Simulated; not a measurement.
**Molecular dynamics of ZrNH₅ClO₂F (part 1 of 3)**

- system: ZrNH₅ClO₂F
- method: RKS PBE/def2-SVP

It belongs to a series of runs on one base structure; here: dynamics from the highest image of the converged band. Figures and captions count atoms from 1; the log counts them from 0 in places.

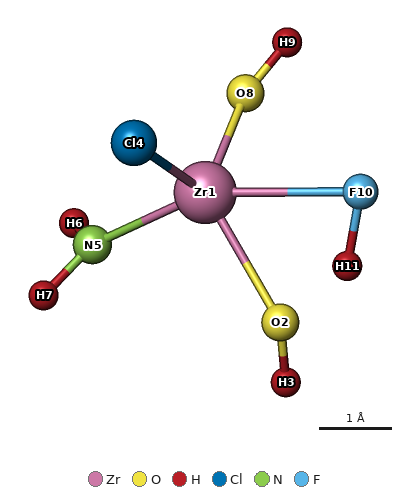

Figure 1. The structure as given in the input (ball-and-stick view, seen at a tilt; atoms are numbered from 1 in the order of the input). Sticks mark near contacts. Bond lengths as drawn: Cl–Zr 2.39 Å, F–H 1.08 Å, F–Zr 2.34 Å, H–N 1.03 Å, H–O 0.97 Å, N–Zr 2.03 Å and O–Zr 1.92 to 2.10 Å.

Input file:
```yaml
crystal:
  periodic: [false, false, false]
  atoms:
    - { symbol: Zr, position_ang: [0.067081, -0.186272, 0.001825] }
    - { symbol: O, position_ang: [0.129381, 0.090745, 2.078036] }
    - { symbol: H, position_ang: [-0.403611, 0.527536, 2.760465] }
    - { symbol: Cl, position_ang: [2.174583, 0.22336, -1.051178] }
    - { symbol: "N", position_ang: [-1.014034, 1.479231, -0.430961] }
    - { symbol: H, position_ang: [-1.942816, 1.479762, -0.868284] }
    - { symbol: H, position_ang: [-0.732607, 2.45485, -0.271028] }
    - { symbol: O, position_ang: [-1.07778, -1.496738, -0.807693] }
    - { symbol: H, position_ang: [-1.364633, -2.395029, -1.028565] }
    - { symbol: F, position_ang: [0.938905, -1.88675, 1.352254] }
    - { symbol: H, position_ang: [0.625534, -1.116596, 2.046228] }
basis:
  gaussian: { orbitals: def2-SVP }
hamiltonian:
  xc: pbe
md:
  timestep: 0.5
  n_steps: 200
  ensemble: nve
  temperature: 300.0
  initial_velocities: maxwell_boltzmann
  seed: 8759
```

Launched with:
```bash
dft run input.yaml --threads 4 --pin off --max-ram 5120MiB --backend cpu --events-out ev --progress --plain --runs-dir out
```

Log:
```
Engine: dft, x86_64-unknown-linux-gnu
Functional definition: PBE
  parameter kappa = 0.804
  parameter beta = 0.06672455060314922
  exchange = pbe_x(kappa = kappa, mu = beta*pi^2/3)
  correlation = pbe_c(beta = beta)
1369 factors; their error is unknown
mean field evaluation 1: about -22149.1526 eV, gradient 1.0e2 eV
mean field evaluation 2: about -21950.0194 eV, gradient 3.0e2 eV
mean field evaluation 4: about -22167.2606 eV, gradient 3.0e1 eV
mean field evaluation 8: about -22169.1502 eV, gradient 4.2e-1 eV
mean field evaluation 16: about -22169.0995 eV, gradient 7.1e-4 eV
mean field -22169.09949476 eV, -814.6993796770 hartree, gradient 2.3e-5 eV, S^2 0.000000; 0 other end points of the search recorded, 0 dependent functions left out
the calculation of the forces begins
reference -22169.09958855 eV, -814.6993831239 hartree; 33, 33 occupied and 97, 97 virtual orbitals, 1369 factors
md step     0: t =     0.00 fs  T =   300.0 K  F+E_penalty+E_count = -22169.09949476 eV  E_kin = 0.349002 eV  conserved = -22168.75049276 eV  (31 SCF iters)
these checks for a lower state are left out or cut short: starts, cluster_reference, orbital_swaps, neighbouring_geometries, increment
1369 factors; their error is unknown
mean field -22169.09495791 eV, -814.6992129509 hartree, gradient 1.1e-5 eV, S^2 0.000000; 0 other end points of the search recorded, 0 dependent functions left out
the calculation of the forces begins
reference -22169.09505171 eV, -814.6992163978 hartree; 33, 33 occupied and 97, 97 virtual orbitals, 1369 factors
md step     1: t =     0.50 fs  T =   296.2 K  F+E_penalty+E_count = -22169.09495791 eV  E_kin = 0.344573 eV  conserved = -22168.75038507 eV  (31 SCF iters)
[... from here on the SCF iterations and repeated set-up lines of each step are left out, up to the last step ...]
md step     2: t =     1.00 fs  T =   286.4 K  F+E_penalty+E_count = -22169.08325525 eV  E_kin = 0.333143 eV  conserved = -22168.75011274 eV  (32 SCF iters)
md step     3: t =     1.50 fs  T =   274.0 K  F+E_penalty+E_count = -22169.06861525 eV  E_kin = 0.318812 eV  conserved = -22168.74980296 eV  (32 SCF iters)
md step     4: t =     2.00 fs  T =   263.3 K  F+E_penalty+E_count = -22169.05585618 eV  E_kin = 0.306264 eV  conserved = -22168.74959239 eV  (32 SCF iters)
md step     5: t =     2.50 fs  T =   256.8 K  F+E_penalty+E_count = -22169.04826048 eV  E_kin = 0.298695 eV  conserved = -22168.74956499 eV  (32 SCF iters)
md step     6: t =     3.00 fs  T =   254.9 K  F+E_penalty+E_count = -22169.04626937 eV  E_kin = 0.296554 eV  conserved = -22168.74971564 eV  (32 SCF iters)
md step     7: t =     3.50 fs  T =   255.8 K  F+E_penalty+E_count = -22169.04753827 eV  E_kin = 0.297575 eV  conserved = -22168.74996341 eV  (32 SCF iters)
md step     8: t =     4.00 fs  T =   256.2 K  F+E_penalty+E_count = -22169.04818645 eV  E_kin = 0.297993 eV  conserved = -22168.75019313 eV  (32 SCF iters)
md step     9: t =     4.50 fs  T =   253.0 K  F+E_penalty+E_count = -22169.04459823 eV  E_kin = 0.294295 eV  conserved = -22168.75030310 eV  (32 SCF iters)
md step    10: t =     5.00 fs  T =   244.8 K  F+E_penalty+E_count = -22169.03503757 eV  E_kin = 0.284800 eV  conserved = -22168.75023759 eV  (32 SCF iters)
md step    11: t =     5.50 fs  T =   232.5 K  F+E_penalty+E_count = -22169.02050543 eV  E_kin = 0.270491 eV  conserved = -22168.75001431 eV  (32 SCF iters)
md step    12: t =     6.00 fs  T =   219.0 K  F+E_penalty+E_count = -22169.00444327 eV  E_kin = 0.254715 eV  conserved = -22168.74972822 eV  (32 SCF iters)
md step    13: t =     6.50 fs  T =   207.8 K  F+E_penalty+E_count = -22168.99124262 eV  E_kin = 0.241724 eV  conserved = -22168.74951827 eV  (32 SCF iters)
md step    14: t =     7.00 fs  T =   201.7 K  F+E_penalty+E_count = -22168.98411275 eV  E_kin = 0.234618 eV  conserved = -22168.74949429 eV  (32 SCF iters)
md step    15: t =     7.50 fs  T =   200.9 K  F+E_penalty+E_count = -22168.98341872 eV  E_kin = 0.233751 eV  conserved = -22168.74966795 eV  (32 SCF iters)
md step    16: t =     8.00 fs  T =   203.3 K  F+E_penalty+E_count = -22168.98650646 eV  E_kin = 0.236563 eV  conserved = -22168.74994384 eV  (32 SCF iters)
md step    17: t =     8.50 fs  T =   205.4 K  F+E_penalty+E_count = -22168.98915081 eV  E_kin = 0.238973 eV  conserved = -22168.75017808 eV  (32 SCF iters)
md step    18: t =     9.00 fs  T =   204.2 K  F+E_penalty+E_count = -22168.98776282 eV  E_kin = 0.237506 eV  conserved = -22168.75025642 eV  (32 SCF iters)
md step    19: t =     9.50 fs  T =   198.6 K  F+E_penalty+E_count = -22168.98114110 eV  E_kin = 0.230989 eV  conserved = -22168.75015167 eV  (33 SCF iters)
md step    20: t =    10.00 fs  T =   190.0 K  F+E_penalty+E_count = -22168.97090694 eV  E_kin = 0.220979 eV  conserved = -22168.74992829 eV  (32 SCF iters)
md step    21: t =    10.50 fs  T =   181.2 K  F+E_penalty+E_count = -22168.96051637 eV  E_kin = 0.210812 eV  conserved = -22168.74970479 eV  (32 SCF iters)
md step    22: t =    11.00 fs  T =   175.2 K  F+E_penalty+E_count = -22168.95343842 eV  E_kin = 0.203849 eV  conserved = -22168.74958924 eV  (32 SCF iters)
md step    23: t =    11.50 fs  T =   173.5 K  F+E_penalty+E_count = -22168.95148435 eV  E_kin = 0.201859 eV  conserved = -22168.74962540 eV  (32 SCF iters)
md step    24: t =    12.00 fs  T =   175.6 K  F+E_penalty+E_count = -22168.95411473 eV  E_kin = 0.204335 eV  conserved = -22168.74977941 eV  (32 SCF iters)
md step    25: t =    12.50 fs  T =   179.6 K  F+E_penalty+E_count = -22168.95893982 eV  E_kin = 0.208971 eV  conserved = -22168.74996862 eV  (32 SCF iters)
md step    26: t =    13.00 fs  T =   183.0 K  F+E_penalty+E_count = -22168.96299737 eV  E_kin = 0.212893 eV  conserved = -22168.75010442 eV  (32 SCF iters)
md step    27: t =    13.50 fs  T =   184.0 K  F+E_penalty+E_count = -22168.96414680 eV  E_kin = 0.214020 eV  conserved = -22168.75012673 eV  (33 SCF iters)
md step    28: t =    14.00 fs  T =   182.2 K  F+E_penalty+E_count = -22168.96201926 eV  E_kin = 0.211994 eV  conserved = -22168.75002564 eV  (32 SCF iters)
md step    29: t =    14.50 fs  T =   179.1 K  F+E_penalty+E_count = -22168.95816509 eV  E_kin = 0.208315 eV  conserved = -22168.74985037 eV  (32 SCF iters)
md step    30: t =    15.00 fs  T =   176.7 K  F+E_penalty+E_count = -22168.95528316 eV  E_kin = 0.205592 eV  conserved = -22168.74969115 eV  (33 SCF iters)
md step    31: t =    15.50 fs  T =   177.2 K  F+E_penalty+E_count = -22168.95582927 eV  E_kin = 0.206197 eV  conserved = -22168.74963213 eV  (33 SCF iters)
md step    32: t =    16.00 fs  T =   181.4 K  F+E_penalty+E_count = -22168.96073618 eV  E_kin = 0.211037 eV  conserved = -22168.74969869 eV  (32 SCF iters)
md step    33: t =    16.50 fs  T =   188.4 K  F+E_penalty+E_count = -22168.96901623 eV  E_kin = 0.219171 eV  conserved = -22168.74984570 eV  (32 SCF iters)
md step    34: t =    17.00 fs  T =   196.4 K  F+E_penalty+E_count = -22168.97844016 eV  E_kin = 0.228449 eV  conserved = -22168.74999084 eV  (32 SCF iters)
md step    35: t =    17.50 fs  T =   203.5 K  F+E_penalty+E_count = -22168.98679616 eV  E_kin = 0.236732 eV  conserved = -22168.75006402 eV  (32 SCF iters)
md step    36: t =    18.00 fs  T =   208.8 K  F+E_penalty+E_count = -22168.99298317 eV  E_kin = 0.242945 eV  conserved = -22168.75003832 eV  (32 SCF iters)
md step    37: t =    18.50 fs  T =   212.7 K  F+E_penalty+E_count = -22168.99742981 eV  E_kin = 0.247490 eV  conserved = -22168.74993976 eV  (32 SCF iters)
md step    38: t =    19.00 fs  T =   216.5 K  F+E_penalty+E_count = -22169.00169132 eV  E_kin = 0.251858 eV  conserved = -22168.74983305 eV  (32 SCF iters)
md step    39: t =    19.50 fs  T =   221.5 K  F+E_penalty+E_count = -22169.00744286 eV  E_kin = 0.257654 eV  conserved = -22168.74978858 eV  (32 SCF iters)
md step    40: t =    20.00 fs  T =   228.3 K  F+E_penalty+E_count = -22169.01540104 eV  E_kin = 0.265561 eV  conserved = -22168.74983999 eV  (31 SCF iters)
md step    41: t =    20.50 fs  T =   236.3 K  F+E_penalty+E_count = -22169.02480863 eV  E_kin = 0.274845 eV  conserved = -22168.74996374 eV  (32 SCF iters)
md step    42: t =    21.00 fs  T =   243.9 K  F+E_penalty+E_count = -22169.03379483 eV  E_kin = 0.283701 eV  conserved = -22168.75009407 eV  (32 SCF iters)
md step    43: t =    21.50 fs  T =   249.5 K  F+E_penalty+E_count = -22169.04038718 eV  E_kin = 0.290227 eV  conserved = -22168.75015994 eV  (32 SCF iters)
md step    44: t =    22.00 fs  T =   252.3 K  F+E_penalty+E_count = -22169.04361354 eV  E_kin = 0.293495 eV  conserved = -22168.75011904 eV  (32 SCF iters)
md step    45: t =    22.50 fs  T =   252.9 K  F+E_penalty+E_count = -22169.04415715 eV  E_kin = 0.294179 eV  conserved = -22168.74997804 eV  (31 SCF iters)
md step    46: t =    23.00 fs  T =   253.1 K  F+E_penalty+E_count = -22169.04423643 eV  E_kin = 0.294439 eV  conserved = -22168.74979757 eV  (31 SCF iters)
md step    47: t =    23.50 fs  T =   255.3 K  F+E_penalty+E_count = -22169.04664458 eV  E_kin = 0.296971 eV  conserved = -22168.74967367 eV  (31 SCF iters)
md step    48: t =    24.00 fs  T =   261.0 K  F+E_penalty+E_count = -22169.05327090 eV  E_kin = 0.303583 eV  conserved = -22168.74968803 eV  (32 SCF iters)
md step    49: t =    24.50 fs  T =   269.9 K  F+E_penalty+E_count = -22169.06387570 eV  E_kin = 0.314026 eV  conserved = -22168.74984957 eV  (32 SCF iters)
md step    50: t =    25.00 fs  T =   280.1 K  F+E_penalty+E_count = -22169.07597537 eV  E_kin = 0.325898 eV  conserved = -22168.75007747 eV  (31 SCF iters)
md step    51: t =    25.50 fs  T =   288.7 K  F+E_penalty+E_count = -22169.08607488 eV  E_kin = 0.335827 eV  conserved = -22168.75024786 eV  (32 SCF iters)
md step    52: t =    26.00 fs  T =   293.4 K  F+E_penalty+E_count = -22169.09154648 eV  E_kin = 0.341275 eV  conserved = -22168.75027151 eV  (32 SCF iters)
md step    53: t =    26.50 fs  T =   293.9 K  F+E_penalty+E_count = -22169.09200581 eV  E_kin = 0.341865 eV  conserved = -22168.75014096 eV  (32 SCF iters)
md step    54: t =    27.00 fs  T =   291.8 K  F+E_penalty+E_count = -22169.08943733 eV  E_kin = 0.339509 eV  conserved = -22168.74992856 eV  (32 SCF iters)
md step    55: t =    27.50 fs  T =   290.0 K  F+E_penalty+E_count = -22169.08710091 eV  E_kin = 0.337360 eV  conserved = -22168.74974140 eV  (32 SCF iters)
md step    56: t =    28.00 fs  T =   290.7 K  F+E_penalty+E_count = -22169.08788497 eV  E_kin = 0.338219 eV  conserved = -22168.74966608 eV  (32 SCF iters)
md step    57: t =    28.50 fs  T =   295.0 K  F+E_penalty+E_count = -22169.09296378 eV  E_kin = 0.343236 eV  conserved = -22168.74972786 eV  (32 SCF iters)
md step    58: t =    29.00 fs  T =   302.2 K  F+E_penalty+E_count = -22169.10139490 eV  E_kin = 0.351511 eV  conserved = -22168.74988383 eV  (31 SCF iters)
md step    59: t =    29.50 fs  T =   310.1 K  F+E_penalty+E_count = -22169.11076810 eV  E_kin = 0.360716 eV  conserved = -22168.75005221 eV  (31 SCF iters)
md step    60: t =    30.00 fs  T =   316.6 K  F+E_penalty+E_count = -22169.11847469 eV  E_kin = 0.368320 eV  conserved = -22168.75015422 eV  (31 SCF iters)
md step    61: t =    30.50 fs  T =   320.5 K  F+E_penalty+E_count = -22169.12294809 eV  E_kin = 0.372802 eV  conserved = -22168.75014589 eV  (31 SCF iters)
md step    62: t =    31.00 fs  T =   321.8 K  F+E_penalty+E_count = -22169.12437209 eV  E_kin = 0.374342 eV  conserved = -22168.75002989 eV  (31 SCF iters)
md step    63: t =    31.50 fs  T =   322.2 K  F+E_penalty+E_count = -22169.12462993 eV  E_kin = 0.374772 eV  conserved = -22168.74985820 eV  (31 SCF iters)
md step    64: t =    32.00 fs  T =   323.8 K  F+E_penalty+E_count = -22169.12646388 eV  E_kin = 0.376743 eV  conserved = -22168.74972091 eV  (31 SCF iters)
md step    65: t =    32.50 fs  T =   328.7 K  F+E_penalty+E_count = -22169.13205485 eV  E_kin = 0.382345 eV  conserved = -22168.74970962 eV  (31 SCF iters)
md step    66: t =    33.00 fs  T =   336.8 K  F+E_penalty+E_count = -22169.14161673 eV  E_kin = 0.391757 eV  conserved = -22168.74986010 eV  (31 SCF iters)
md step    67: t =    33.50 fs  T =   346.2 K  F+E_penalty+E_count = -22169.15287119 eV  E_kin = 0.402757 eV  conserved = -22168.75011406 eV  (31 SCF iters)
md step    68: t =    34.00 fs  T =   353.8 K  F+E_penalty+E_count = -22169.16195220 eV  E_kin = 0.411611 eV  conserved = -22168.75034098 eV  (31 SCF iters)
md step    69: t =    34.50 fs  T =   356.7 K  F+E_penalty+E_count = -22169.16539602 eV  E_kin = 0.414983 eV  conserved = -22168.75041282 eV  (31 SCF iters)
md step    70: t =    35.00 fs  T =   354.0 K  F+E_penalty+E_count = -22169.16209920 eV  E_kin = 0.411821 eV  conserved = -22168.75027824 eV  (31 SCF iters)
md step    71: t =    35.50 fs  T =   347.4 K  F+E_penalty+E_count = -22169.15411593 eV  E_kin = 0.404125 eV  conserved = -22168.74999141 eV  (31 SCF iters)
md step    72: t =    36.00 fs  T =   340.5 K  F+E_penalty+E_count = -22169.14584004 eV  E_kin = 0.396154 eV  conserved = -22168.74968557 eV  (31 SCF iters)
md step    73: t =    36.50 fs  T =   337.4 K  F+E_penalty+E_count = -22169.14196227 eV  E_kin = 0.392454 eV  conserved = -22168.74950875 eV  (31 SCF iters)
md step    74: t =    37.00 fs  T =   340.1 K  F+E_penalty+E_count = -22169.14519679 eV  E_kin = 0.395648 eV  conserved = -22168.74954927 eV  (31 SCF iters)
md step    75: t =    37.50 fs  T =   348.2 K  F+E_penalty+E_count = -22169.15492007 eV  E_kin = 0.405131 eV  conserved = -22168.74978895 eV  (31 SCF iters)
md step    76: t =    38.00 fs  T =   358.7 K  F+E_penalty+E_count = -22169.16743522 eV  E_kin = 0.417321 eV  conserved = -22168.75011406 eV  (31 SCF iters)
md step    77: t =    38.50 fs  T =   367.3 K  F+E_penalty+E_count = -22169.17771321 eV  E_kin = 0.427338 eV  conserved = -22168.75037473 eV  (31 SCF iters)
md step    78: t =    39.00 fs  T =   370.7 K  F+E_penalty+E_count = -22169.18171039 eV  E_kin = 0.431255 eV  conserved = -22168.75045535 eV  (31 SCF iters)
md step    79: t =    39.50 fs  T =   367.8 K  F+E_penalty+E_count = -22169.17818787 eV  E_kin = 0.427871 eV  conserved = -22168.75031673 eV  (31 SCF iters)
md step    80: t =    40.00 fs  T =   360.5 K  F+E_penalty+E_count = -22169.16934182 eV  E_kin = 0.419335 eV  conserved = -22168.75000671 eV  (31 SCF iters)
md step    81: t =    40.50 fs  T =   352.8 K  F+E_penalty+E_count = -22169.16005214 eV  E_kin = 0.410407 eV  conserved = -22168.74964548 eV  (31 SCF iters)
md step    82: t =    41.00 fs  T =   349.5 K  F+E_penalty+E_count = -22169.15597449 eV  E_kin = 0.406586 eV  conserved = -22168.74938864 eV  (31 SCF iters)
md step    83: t =    41.50 fs  T =   353.9 K  F+E_penalty+E_count = -22169.16110463 eV  E_kin = 0.411742 eV  conserved = -22168.74936261 eV  (32 SCF iters)
md step    84: t =    42.00 fs  T =   366.4 K  F+E_penalty+E_count = -22169.17583763 eV  E_kin = 0.426241 eV  conserved = -22168.74959688 eV  (32 SCF iters)
md step    85: t =    42.50 fs  T =   383.8 K  F+E_penalty+E_count = -22169.19653332 eV  E_kin = 0.446531 eV  conserved = -22168.75000209 eV  (31 SCF iters)
md step    86: t =    43.00 fs  T =   401.0 K  F+E_penalty+E_count = -22169.21691376 eV  E_kin = 0.466503 eV  conserved = -22168.75041053 eV  (31 SCF iters)
md step    87: t =    43.50 fs  T =   412.6 K  F+E_penalty+E_count = -22169.23067663 eV  E_kin = 0.480025 eV  conserved = -22168.75065124 eV  (31 SCF iters)
md step    88: t =    44.00 fs  T =   415.7 K  F+E_penalty+E_count = -22169.23416949 eV  E_kin = 0.483553 eV  conserved = -22168.75061659 eV  (31 SCF iters)
md step    89: t =    44.50 fs  T =   410.6 K  F+E_penalty+E_count = -22169.22803475 eV  E_kin = 0.477722 eV  conserved = -22168.75031267 eV  (31 SCF iters)
```

Run time: the PBE/def2-SVP dynamics run behind this (11 atoms in its input) needed 5.2 min on 4 threads of Intel Xeon Platinum 8223CL (Skylake/Cascade Lake), with a peak memory of 0.22 GiB. The host was shared, so the time is rough. The program was a development build.
